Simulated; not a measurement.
Run report: No³⁺, atomic calculation

System: the nobelium ion No³⁺ in the configuration [Rn] 5f12 7s1.
Method: scalar-relativistic Kohn-Sham, PBE, spin-unpolarised, spherical densities, point nucleus (the in-house radial solver).

## Output
```
1s      1   2.0000       -5531.33764301
2s      1   2.0000       -1078.79344761
2p      1   6.0000        -856.03185185
3s      1   2.0000        -281.97783875
3p      1   6.0000        -221.65179851
3d      1  10.0000        -178.15884547
4s      1   2.0000         -76.95762951
4p      1   6.0000         -57.37960023
4d      1  10.0000         -40.80189526
4f      1  14.0000         -24.25602793
5s      1   2.0000         -18.91487998
5p      1   6.0000         -12.60323921
5d      1  10.0000          -6.85976961
5f      1  12.0000          -1.61288406
6s      1   2.0000          -3.70448299
6p      1   6.0000          -2.19381631
7s      1   1.0000          -1.00513585
Etot -36590.19543993371
Ekin 45545.22928563836
Encl -94830.7250579455
Eh 13265.983000785673
Exc -570.6826684122424
err 5.508792698572993e-09
it 15
```

## Orbitals

```tsv
orbital	occupation	energy (eV)	⟨r⟩ (bohr)	outer maximum (bohr)
1s	2	−150515.4	0.01157	0.00660
2s	2	−29355.5	0.04856	0.0407
2p	6	−23293.8	0.04692	0.0361
3s	2	−7673.0	0.1258	0.116
3p	6	−6031.5	0.1329	0.122
3d	10	−4847.9	0.1216	0.100
4s	2	−2094.1	0.2698	0.258
4p	6	−1561.4	0.2959	0.282
4d	10	−1110.3	0.3056	0.284
4f	14	−660.040	0.2945	0.242
5s	2	−514.700	0.5444	0.523
5p	6	−342.952	0.6204	0.588
5d	10	−186.664	0.7129	0.654
6s	2	−100.804	1.177	1.08
6p	6	−59.697	1.473	1.32
5f	12	−43.889	0.9774	0.775
7s	1	−27.351	2.768	2.53
```

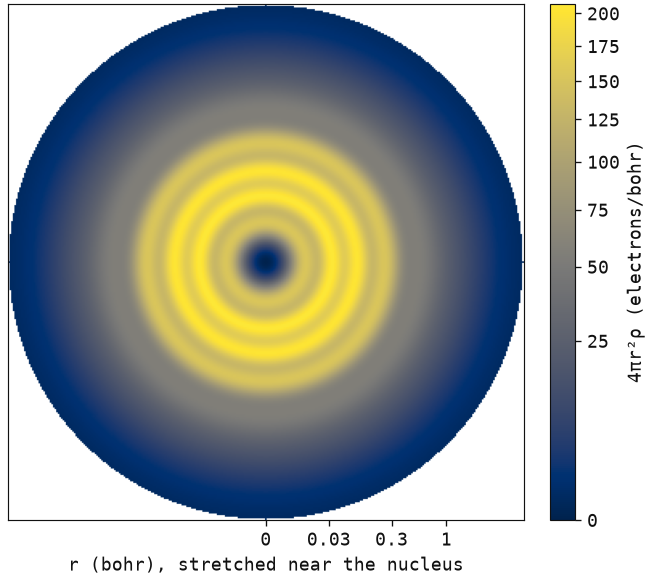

The radial density 4πr²ρ as a disc about the nucleus, with the radius drawn as r to the power 0.3. There are 5 maxima, at r = 0.00677, 0.0363, 0.103, 0.248 and 0.556 bohr, parted by minima at 0.0145, 0.0641, 0.178 and 0.505 bohr, inside which lie 1.8, 10.7, 30.3 and 63.7 electrons. The outermost maximum rises little above the minimum before it. The configuration has 7 principal shells, so not every shell has a maximum of its own.

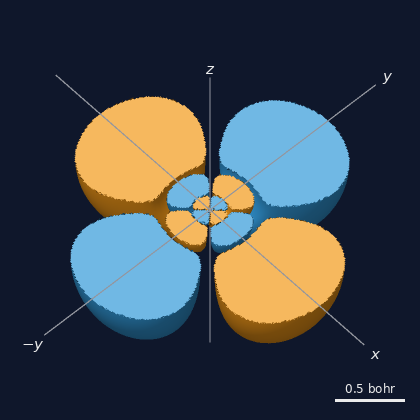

The 5d(x²−y²) orbital. The radial function comes from the spherical calculation and is multiplied by a real spherical harmonic; the overall sign is chosen so that the largest lobe of P(r) is positive; at the scalar-relativistic level it is the large component. The surface of constant |ψ| that holds about 90 % of the electron is drawn, orange where ψ is positive and blue where it is negative, with the half in front of the xy plane cut away and the cut face painted. It has two nodal planes at 45° to x and y and 2 radial nodes, at r = 0.136 and 0.362 bohr. The outermost maximum of P² lies at 0.654 bohr, ⟨r⟩ = 0.713 bohr, 90 % of the charge lies within 1.03 bohr, and the eigenvalue is −186.7 eV, with 10 electrons in the shell.

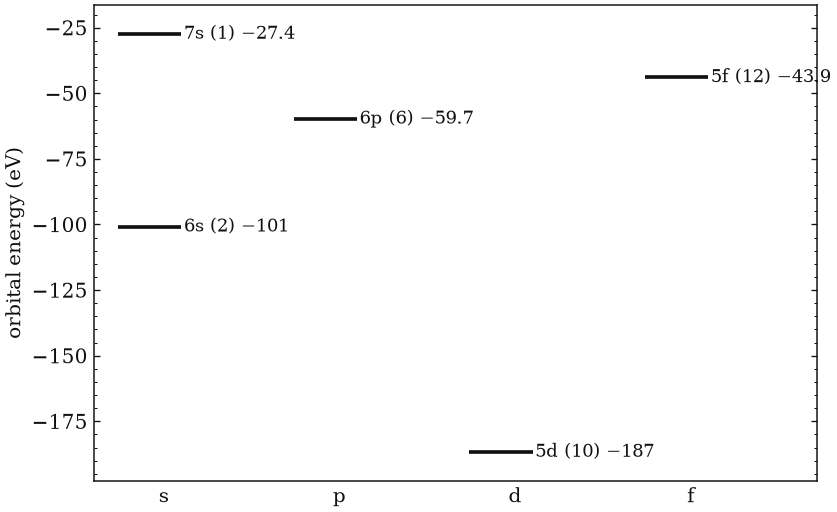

The outer levels are drawn (occupations in brackets). The highest occupied level is 7s at −27.4 eV. From the top down the occupied levels run 7s (−27.4 eV), 5f (−43.9 eV), 6p (−59.7 eV), 6s (−100.8 eV), 5d (−186.7 eV).

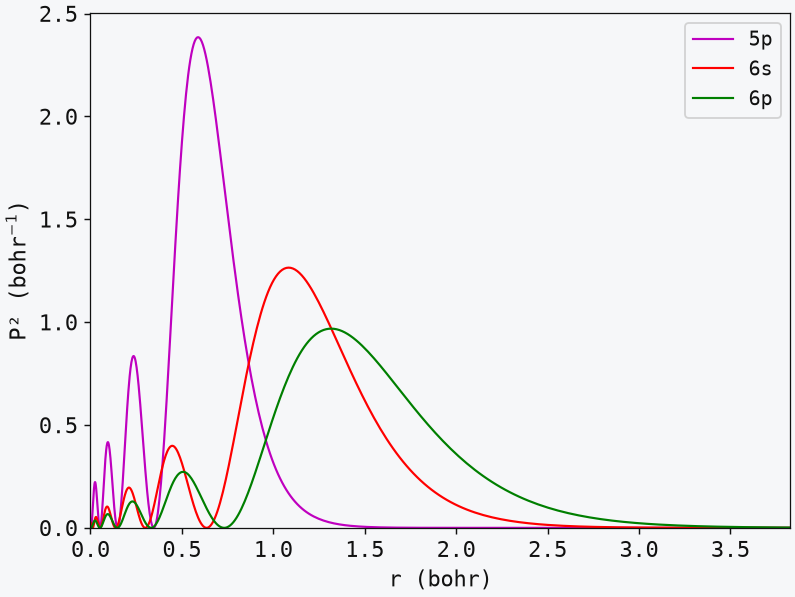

The radial probability densities P² of 6s, 5p and 6p. 5p: outer maximum at 0.588 bohr, ⟨r⟩ = 0.620 bohr, 3 nodes, eigenvalue −343.0 eV; 6s: outer maximum at 1.08 bohr, ⟨r⟩ = 1.18 bohr, 5 nodes, eigenvalue −100.8 eV; 6p: outer maximum at 1.32 bohr, ⟨r⟩ = 1.47 bohr, 4 nodes, eigenvalue −59.7 eV. The innermost lobes are too small to be seen at this scale.

## Input
```
Z 102
configuration [Rn] 5f12 7s1
relativity scalar-relativistic
functional pbe,pbe
spin unpolarised
nucleus point
c 137.035999084
```

Energies in input and log are in hartree, lengths in bohr.

## Results in brief

```
                       quantity                      value
                        outcome                  converged
                   total energy        −36590.1954 hartree
                 kinetic energy         45545.2293 hartree
        electron–nucleus energy        −94830.7251 hartree
                 Hartree energy         13265.9830 hartree
    exchange–correlation energy        −570.682668 hartree
radius at density 0.001 e/bohr³                  3.86 bohr
                 SCF iterations                         15
                       hardware  1 CPU thread, shared host
```

The run behind this took 0.16 s (wall time) on one thread (processor not recorded).
